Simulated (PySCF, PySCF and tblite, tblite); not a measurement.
# C8H6ClF3O: telling isomers apart by computed NMR, part 4 of 4

PySCF and tblite. Atoms count from 0.

### 18 Shieldings, isomer C, conformer 1: KT2/6-31G*

What the job is given:

```
{"job": {"xc": "KT2", "basis": "6-31G*", "kind": "nmr", "pop": false}, "charge": 0, "multiplicity": 1}
C      3.307265    -0.764340     0.206433
O      2.442738     0.305389     0.543369
C      1.114981     0.217712     0.314307
C      0.490040    -0.888721    -0.257679
C     -0.883286    -0.891374    -0.456571
C     -1.643593     0.209194    -0.082716
C     -3.126760     0.218451    -0.317726
F     -3.434242     0.755111    -1.510263
F     -3.640215    -1.017823    -0.303256
F     -3.774382     0.933772     0.609572
C     -1.028540     1.322616     0.488371
C      0.339143     1.329220     0.688002
Cl     1.099855     2.697704     1.395262
H      3.047065    -1.675429     0.757532
H      4.309992    -0.443432     0.492854
H      3.286214    -0.970029    -0.870026
H      1.068891    -1.754460    -0.551747
H     -1.363961    -1.755007    -0.899921
H     -1.621010     2.180695     0.780717
```

Log:

```text
coarse grid: 18376 points
cycle   1  E = -1157.1715725803  dE =  2.221e+00  |g| = 1.218e+00  |ddm| = 4.786e+00
cycle   2  E = -1156.5426075187  dE =  6.290e-01  |g| = 2.263e+00  |ddm| = 2.873e+00
cycle   3  E = -1157.4118169070  dE = -8.692e-01  |g| = 3.142e-01  |ddm| = 2.102e+00
cycle   4  E = -1157.4322426299  dE = -2.043e-02  |g| = 1.442e-01  |ddm| = 5.287e-01
cycle   5  E = -1157.4369399501  dE = -4.697e-03  |g| = 5.371e-02  |ddm| = 2.131e-01
cycle   6  E = -1157.4376481550  dE = -7.082e-04  |g| = 2.270e-02  |ddm| = 8.591e-02
cycle   7  E = -1157.4377767484  dE = -1.286e-04  |g| = 4.596e-03  |ddm| = 2.857e-02
cycle   8  E = -1157.4377811682  dE = -4.420e-06  |g| = 1.835e-03  |ddm| = 6.858e-03
final grid: 179664 points
cycle   9  E = -1157.2470509194  dE = -1.590e-04  |g| = 2.879e-02  |ddm| = 8.537e-02
cycle  10  E = -1157.2467055810  dE =  3.453e-04  |g| = 5.057e-02  |ddm| = 7.815e-02
cycle  11  E = -1157.2472040010  dE = -4.984e-04  |g| = 4.799e-03  |ddm| = 5.419e-02
cycle  12  E = -1157.2472105570  dE = -6.556e-06  |g| = 1.002e-03  |ddm| = 6.855e-03
cycle  13  E = -1157.2472108293  dE = -2.723e-07  |g| = 2.861e-04  |ddm| = 1.437e-03
cycle  14  E = -1157.2472108483  dE = -1.903e-08  |g| = 1.037e-04  |ddm| = 3.975e-04
cycle  15  E = -1157.2472108506  dE = -2.280e-09  |g| = 5.064e-05  |ddm| = 1.743e-04
cycle  16  E = -1157.2472108513  dE = -6.908e-10  |g| = 1.075e-05  |ddm| = 6.595e-05
converged SCF energy = -1157.2472108513

GIAO shielding tensors (ppm)
atom      isotropic    diamagn.    paramagn.     s11        s22        s33       span
  0 C      141.180     246.809    -105.629    113.586    122.749    187.204     73.618
  1 O      224.543     389.622    -165.079    130.691    250.049    292.888    162.197
  2 C       54.259     254.603    -200.344      0.421     34.751    127.605    127.184
  3 C       97.778     264.262    -166.484     27.592     82.994    182.749    155.158
  4 C       84.259     261.417    -177.158      3.137     68.286    181.354    178.217
  5 C       82.169     259.955    -177.786     14.735     69.261    162.510    147.775
  6 C       70.963     251.719    -180.756     63.936     69.806     79.147     15.211
  7 F      241.927     473.039    -231.112    167.855    236.706    321.221    153.366
  8 F      269.537     476.280    -206.743    204.940    259.772    343.899    138.960
  9 F      267.407     474.221    -206.814    204.298    256.362    341.561    137.262
 10 C       80.352     260.514    -180.162      6.256     71.948    162.852    156.596
 11 C       79.666     263.289    -183.623     26.258     82.155    130.585    104.327
 12 Cl     774.622    1146.542    -371.920    598.949    762.542    962.376    363.427
 13 H       28.500      29.367      -0.867     24.925     26.103     34.471      9.546
 14 H       27.939      28.220      -0.281     23.467     26.720     33.631     10.164
 15 H       28.487      29.473      -0.986     24.913     26.085     34.462      9.548
 16 H       25.895      33.570      -7.675     21.059     26.470     30.155      9.097
 17 H       25.168      31.825      -6.657     20.528     25.184     29.791      9.263
 18 H       25.023      30.659      -5.637     19.618     23.985     31.466     11.848
```

Wall time 60 s (1 thread of Intel Xeon Platinum 8488C, shared host); peak memory 0.78 GiB.

In short: HOMO -5.66 eV, LUMO -1.32 eV; dipole 3.75 D.

### 19 Single-point energy, isomer C, conformer 1: CAM-B3LYP/6-31G*

The job, as its differences from that of step 18:

```diff
@@ -1,2 +1,2 @@
-{"job": {"xc": "KT2", "basis": "6-31G*", "kind": "nmr", "pop": false}, "charge": 0, "multiplicity": 1}
+{"job": {"xc": "CAM-B3LYP", "basis": "6-31G*", "kind": "sp"}, "charge": 0, "multiplicity": 1}
 C      3.307265    -0.764340     0.206433
```

Log:

```text
coarse grid: 18376 points
cycle   1  E = -1142.9769057542  dE =  2.809e+00  |g| = 1.097e+00  |ddm| = 4.688e+00
cycle   2  E = -1142.8911144044  dE =  8.579e-02  |g| = 1.382e+00  |ddm| = 1.778e+00
cycle   3  E = -1143.2035254015  dE = -3.124e-01  |g| = 8.106e-02  |ddm| = 9.626e-01
cycle   4  E = -1143.2044650352  dE = -9.396e-04  |g| = 5.316e-02  |ddm| = 1.300e-01
cycle   5  E = -1143.2051056400  dE = -6.406e-04  |g| = 1.259e-02  |ddm| = 6.241e-02
cycle   6  E = -1143.2051409192  dE = -3.528e-05  |g| = 3.006e-03  |ddm| = 1.704e-02
cycle   7  E = -1143.2051432432  dE = -2.324e-06  |g| = 1.073e-03  |ddm| = 4.258e-03
final grid: 179664 points
cycle   8  E = -1143.1281862572  dE = -2.646e-05  |g| = 5.688e-03  |ddm| = 2.873e-02
cycle   9  E = -1143.1281859283  dE =  3.289e-07  |g| = 6.204e-03  |ddm| = 1.114e-02
cycle  10  E = -1143.1281933400  dE = -7.412e-06  |g| = 5.829e-04  |ddm| = 5.734e-03
cycle  11  E = -1143.1281934063  dE = -6.635e-08  |g| = 1.889e-04  |ddm| = 6.684e-04
cycle  12  E = -1143.1281934140  dE = -7.632e-09  |g| = 5.975e-05  |ddm| = 2.484e-04
cycle  13  E = -1143.1281934147  dE = -6.935e-10  |g| = 1.565e-05  |ddm| = 5.907e-05
converged SCF energy = -1143.1281934147
```

Run time: 23 s. Hardware: 1 thread of Intel Xeon Platinum 8488C, shared host; peak memory 0.81 GiB.

This run: HOMO -7.89 eV, LUMO 0.64 eV; dipole 3.85 D.

### 20 Boltzmann average, isomer C: properties at KT2/6-31G*

What the job is given:

```
{"job": {"study": "conf", "smiles": "COc1ccc(C(F)(F)F)cc1Cl", "search": {"seed": 65, "n_embed": 60, "ff_keep": 14, "window": 2.5, "nmax": 3, "temps": [250, 298.15, 350], "t_ref": 298.15, "order": 0.001}, "level": {"nmr": {"xc": "KT2", "basis": "6-31G*"}, "sp": {"xc": "CAM-B3LYP", "basis": "6-31G*"}, "alter": {"geometry": "GFN1-xTB"}, "change": "KT2/6-31G*; energies CAM-B3LYP/6-31G*; GFN1-xTB geometries"}, "kind": "conf"}, "charge": 0, "multiplicity": 1}
C      3.307265    -0.764340     0.206433
O      2.442738     0.305389     0.543369
C      1.114981     0.217712     0.314307
C      0.490040    -0.888721    -0.257679
C     -0.883286    -0.891374    -0.456571
C     -1.643593     0.209194    -0.082716
C     -3.126760     0.218451    -0.317726
F     -3.434242     0.755111    -1.510263
F     -3.640215    -1.017823    -0.303256
F     -3.774382     0.933772     0.609572
C     -1.028540     1.322616     0.488371
C      0.339143     1.329220     0.688002
Cl     1.099855     2.697704     1.395262
H      3.047065    -1.675429     0.757532
H      4.309992    -0.443432     0.492854
H      3.286214    -0.970029    -0.870026
H      1.068891    -1.754460    -0.551747
H     -1.363961    -1.755007    -0.899921
H     -1.621010     2.180695     0.780717
```

Log:

```text
conformer  sym    E(xTB)   E(DFT)   G(298.15 K)  weight  dipole/D
    1     C1      0.000    0.000    0.000   1.0000    3.846

mean shielding (ppm) by class
class atoms           250 K   298.15 K      350 K
  0 C  0             141.18     141.18     141.18
  1 O  1            224.543    224.543    224.543
  2 C  2             54.259     54.259     54.259
  3 C  3             97.778     97.778     97.778
  4 C  4             84.259     84.259     84.259
  5 C  5             82.169     82.169     82.169
  6 C  6             70.963     70.963     70.963
  7 F  7,8,9        259.624    259.624    259.624
  8 C  10            80.352     80.352     80.352
  9 C  11            79.666     79.666     79.666
 10 Cl 12           774.622    774.622    774.622
 11 H  13,14,15      28.309     28.309     28.309
 12 H  16            25.895     25.895     25.895
 13 H  17            25.168     25.168     25.168
 14 H  18            25.023     25.023     25.023
```

It took 83 s on 1 thread of Intel Xeon Platinum 8488C, shared host. This counts the runs that the step sums up.

Against the first level, at 298 K (shieldings, ppm; largest changes first):

| atoms | PBE0/6-31G* | KT2/6-31G* | change |
| --- | --- | --- | --- |
| Cl12 | 793 | 775 | -18 |
| O1 | 237.3 | 224.5 | -12.8 |
| F7, F8, F9 | 271.2 | 259.6 | -11.5 |
| C4 | 75.9 | 84.3 | +8.3 |
| C2 | 46.3 | 54.3 | +8.0 |
| C10 | 72.5 | 80.4 | +7.9 |
| C11 | 72.3 | 79.7 | +7.4 |
| C3 | 91.1 | 97.8 | +6.6 |
| C5 | 76.4 | 82.2 | +5.8 |
| C0 | 142.9 | 141.2 | -1.7 |

Weights: from PBE0/6-31G* energies 1: 100 %; from CAM-B3LYP/6-31G* energies 1: 100 % (with a dispersion term where the level has one and the same thermal terms, so they don't follow from the SCF energies alone). Times: 42 s and 83 s.

### 21 Assigning the signals

What the job is given:

```
{"job": {"study": "set", "relation": "regioisomers", "members": [{"smiles": "[CH3:1][O:2][c:3]1[cH:4][cH:5][c:6]([C:7]([F:8])([F:9])[F:10])[c:11]([Cl:12])[cH:13]1"}, {"smiles": "[CH3:1][O:2][c:3]1[cH:4][cH:5][cH:6][c:7]([Cl:8])[c:9]1[C:10]([F:11])([F:12])[F:13]"}, {"smiles": "[CH3:1][O:2][c:3]1[cH:4][cH:5][c:6]([C:7]([F:8])([F:9])[F:10])[cH:11][c:12]1[Cl:13]"}, {"smiles": "[CH3:1][O:2][c:3]1[cH:4][cH:5][cH:6][c:7]([C:8]([F:9])([F:10])[F:11])[c:12]1[Cl:13]"}, {"smiles": "[CH3:1][O:2][c:3]1[c:4]([Cl:5])[cH:6][cH:7][cH:8][c:9]1[C:10]([F:11])([F:12])[F:13]"}], "charge": 0, "search": {"seed": 65, "n_embed": 60, "ff_keep": 14, "window": 2.5, "nmax": 3, "temps": [250, 298.15, 350], "t_ref": 298.15, "order": 0.001}, "level": {"nmr": {"xc": "PBE0", "basis": "6-31G*"}}, "dp4": {"C": [1.5, 10], "H": [0.15, 10]}, "second_levels": [{"nmr": {"xc": "KT2", "basis": "6-31G*"}, "wide": true, "sp": {"xc": "CAM-B3LYP", "basis": "6-31G*"}, "alter": {"geometry": "GFN1-xTB"}, "change": "KT2/6-31G*; energies CAM-B3LYP/6-31G*; GFN1-xTB geometries"}], "kind": "set"}, "charge": 0, "multiplicity": 1}
C      3.396691     0.022439     0.083474
O      2.387915    -0.833402    -0.409287
C      1.097409    -0.482450    -0.256036
C      0.150304    -1.377741    -0.767406
C     -1.193126    -1.107941    -0.660188
C     -1.635713     0.059531    -0.041705
C     -3.105500     0.348391     0.071068
F     -3.462011     1.488202    -0.546580
F     -3.859782    -0.617610    -0.474208
F     -3.518478     0.464212     1.345326
C     -0.695188     0.950757     0.467672
Cl    -1.192248     2.406965     1.241434
C      0.661395     0.685974     0.363488
H      4.337893    -0.468816    -0.156644
H      3.363572     1.000954    -0.404024
H      3.319360     0.148098     1.167206
H      0.500096    -2.278261    -1.244185
H     -1.916459    -1.802891    -1.056689
H      1.354067     1.402840     0.771059
```

Log:

```text
isomer  G rel   conformers  SMILES
A     1.227      2   COc1ccc(C(F)(F)F)c(Cl)c1
B     8.405      1   COc1cccc(Cl)c1C(F)(F)F
C     0.000      1   COc1ccc(C(F)(F)F)cc1Cl
D     4.182      1   COc1cccc(C(F)(F)F)c1Cl
E     8.364      1   COc1c(Cl)cccc1C(F)(F)F

signals of isomer C at the second level: probabilities [5e-05, 0.12984, 0.86922, 0.00054, 0.00035]
```

The 5 candidates (regioisomers), with energies and dipoles from their ensembles above, at 298 K; shieldings at PBE0/6-31G*:

```
isomer                    SMILES  conformers    ΔE    ΔG  μ rms (D)
     A  COc1ccc(C(F)(F)F)c(Cl)c1           2  1.01  1.23       4.62
     B    COc1cccc(Cl)c1C(F)(F)F           1  7.71  8.40       4.98
     C    COc1ccc(C(F)(F)F)cc1Cl           1  0.00  0.00       3.98
     D    COc1cccc(C(F)(F)F)c1Cl           1  3.55  4.18       4.96
     E    COc1c(Cl)cccc1C(F)(F)F           1  7.75  8.36       2.19
```

Energies in kcal/mol.

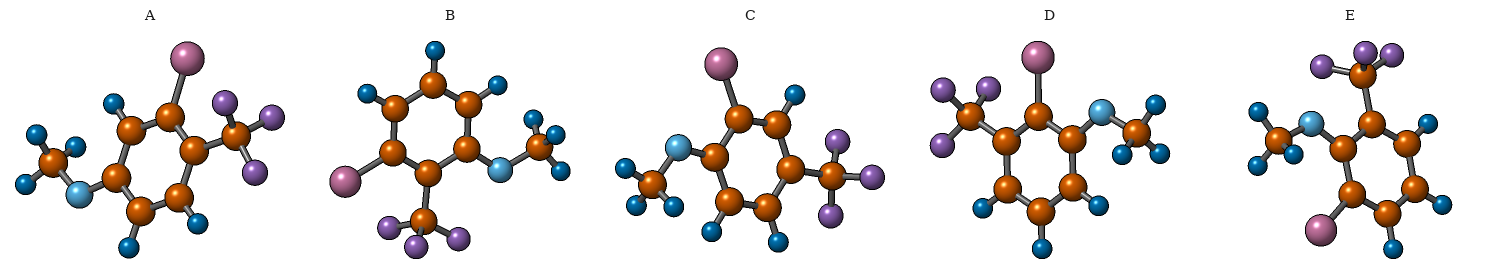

The leading conformer of each candidate.

The signals of isomer C, computed at a second level (KT2/6-31G* on GFN1-xTB geometries), stand in for a spectrum. The test takes 8 C values, 6 H values (hydrogens on carbon alone). Each candidate's shieldings are matched to them as sorted lists by a straight-line fit, or by a shift alone where signals are few or close (slope 1; a small slope inflates the errors), and the errors are weighed by Student-t tails (C: width 1.5 ppm, H: width 0.15 ppm).

```csv
candidate,C slope,C mean error,C largest,H slope,H mean error,H largest,P(C),P(H),P(all)
A,1.15,2.1,6.0,1.04,0.17,0.46,8.0,0.0,0.0
B,1.14,1.9,3.1,1.01,0.07,0.19,60.1,5.9,13.0
C,1.09,1.9,5.7,1.12,0.01,0.03,31.6,74.9,86.9
D,1.08,2.6,4.4,1.05,0.07,0.21,0.3,5.0,0.1
E,1.00,2.7,8.9,0.88,0.05,0.15,0.1,14.1,0.0
```

Errors in ppm, probabilities in per cent.

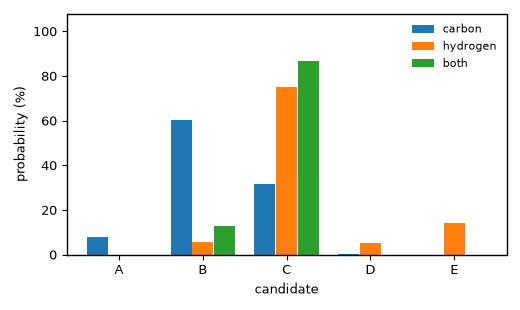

Probabilities for the signals of isomer C.

### 22 Results

This closing draws on all 4 parts.

```
                                        quantity                                                      value
                            conformers, isomer A        2; the first in weight is no. 1 (Cs), 53 % at 298 K
               root-mean-square dipole, isomer A                                                     4.62 D
     averaged ¹³C shifts, isomer A (PBE0/6-31G*)  153.9, 135.3, 125.3, 123.6, 118.1, 111.5, 107.0, 53.3 ppm
      averaged ¹H shifts, isomer A (PBE0/6-31G*)                                 7.65, 6.71, 6.63, 3.92 ppm
     averaged ¹⁹F shifts, isomer A (PBE0/6-31G*)                                                  -80.5 ppm
                            conformers, isomer B       1; the first in weight is no. 1 (Cs), 100 % at 298 K
               root-mean-square dipole, isomer B                                                     4.98 D
     averaged ¹³C shifts, isomer B (PBE0/6-31G*)  151.0, 136.9, 125.6, 125.5, 117.3, 115.3, 104.0, 53.3 ppm
      averaged ¹H shifts, isomer B (PBE0/6-31G*)                                 7.40, 6.94, 6.49, 3.95 ppm
     averaged ¹⁹F shifts, isomer B (PBE0/6-31G*)                                                  -72.2 ppm
                            conformers, isomer C       1; the first in weight is no. 1 (C1), 100 % at 298 K
               root-mean-square dipole, isomer C                                                     3.98 D
     averaged ¹³C shifts, isomer C (PBE0/6-31G*)  150.1, 126.0, 124.1, 123.9, 120.4, 120.0, 105.3, 53.5 ppm
      averaged ¹H shifts, isomer C (PBE0/6-31G*)                                 7.67, 7.54, 6.66, 4.00 ppm
     averaged ¹⁹F shifts, isomer C (PBE0/6-31G*)                                                  -78.6 ppm
                            conformers, isomer D       1; the first in weight is no. 1 (Cs), 100 % at 298 K
               root-mean-square dipole, isomer D                                                     4.96 D
     averaged ¹³C shifts, isomer D (PBE0/6-31G*)  149.1, 127.1, 125.1, 124.0, 120.9, 114.0, 107.5, 53.5 ppm
      averaged ¹H shifts, isomer D (PBE0/6-31G*)                                 7.31, 7.30, 6.77, 4.00 ppm
     averaged ¹⁹F shifts, isomer D (PBE0/6-31G*)                                                  -80.8 ppm
                            conformers, isomer E       1; the first in weight is no. 1 (Cs), 100 % at 298 K
               root-mean-square dipole, isomer E                                                     2.19 D
     averaged ¹³C shifts, isomer E (PBE0/6-31G*)  145.6, 130.5, 125.2, 121.5, 120.3, 118.1, 114.0, 57.8 ppm
      averaged ¹H shifts, isomer E (PBE0/6-31G*)                                 7.44, 7.36, 6.88, 4.62 ppm
     averaged ¹⁹F shifts, isomer E (PBE0/6-31G*)                                                  -81.4 ppm
                           lowest in free energy                                                   isomer C
signals of C (KT2/6-31G* on GFN1-xTB geometries)                                           best fit C, 87 %
```

In words: At 298 K conformer 1 holds 53 % of the ensemble for isomer A (54 % at 250 K, 53 % at 350 K). Among conformers of isomer A over 5 %, C3 differs by 8.6 ppm, while the average moves by 0.1 ppm from 250 to 350 K. The search found one conformer for isomer B in the window, so the averages are its own values. The search found one conformer for isomer C in the window, so the averages are its own values. The search found one conformer for isomer D in the window, so the averages are its own values. The search found one conformer for isomer E in the window, so the averages are its own values. Between PBE0/6-31G* and KT2/6-31G*, Cl12 of isomer C changes most, by 18 ppm of raw shielding (the geometries differ too). The test names the right isomer, C, with 87 %. The stand-in spectrum is computed, so it shares conformers and some errors with the candidates; a measured one would test harder.
